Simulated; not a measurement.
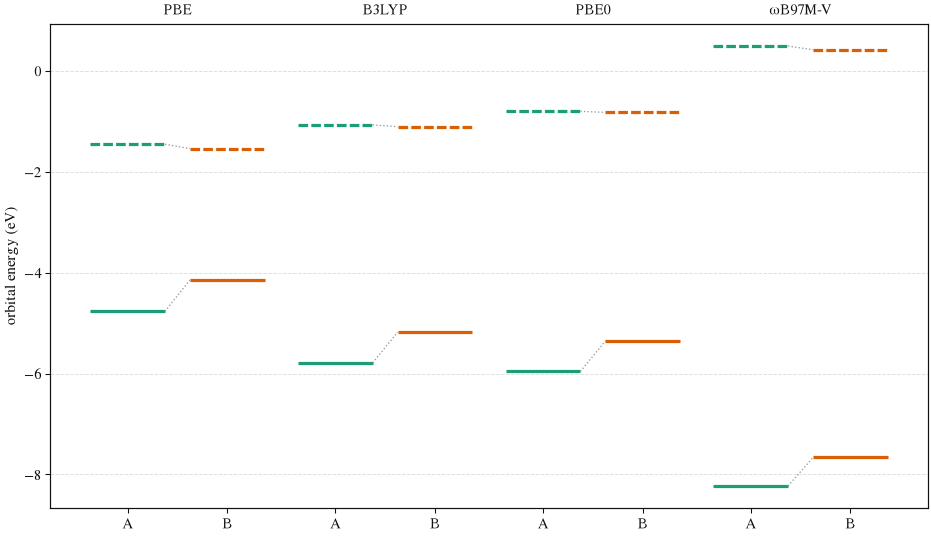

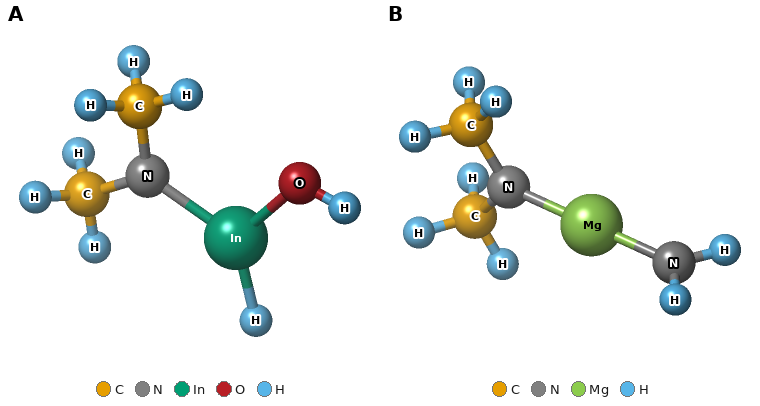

One change: A, C₂H₈InNO (SMILES C[N](C)[InH][OH]), becomes B, C₂H₈MgN₂ (SMILES C[N](C)[Mg][NH2]). InH₂O (bound through In) on N is replaced by MgNH₂ (bound through Mg). HOMO (solid) and LUMO (dashed) computed in def2-TZVPP at PBE0-D4/def2-TZVP geometries, both minima by their frequencies, gas phase. Empty levels above zero depend strongly on the basis.

What does the change do to HOMO and LUMO?

Answer. PBE: the HOMO rises by 0.62 eV, the LUMO falls by 0.09 eV, and the separation goes from 3.31 to 2.60 eV. B3LYP: the HOMO rises by 0.61 eV, the LUMO falls by 0.03 eV, and the separation goes from 4.71 to 4.07 eV. PBE0: the HOMO rises by 0.60 eV, the LUMO falls by 0.02 eV, and the separation goes from 5.15 to 4.53 eV. ωB97M-V: the HOMO rises by 0.56 eV, the LUMO falls by 0.07 eV, and the separation goes from 8.72 to 8.08 eV.

Do the functionals agree on the effect?

Answer. They agree on the direction for both levels; the HOMO shift lies between 0.56 and 0.62 eV and the LUMO shift between −0.09 and −0.02 eV, while the separations themselves differ by up to 5.5 eV between functionals.

Known limits of this run: core potentials past krypton; spin-orbit coupling is left out, and with In it can shift these values; one conformer of each flexible molecule.
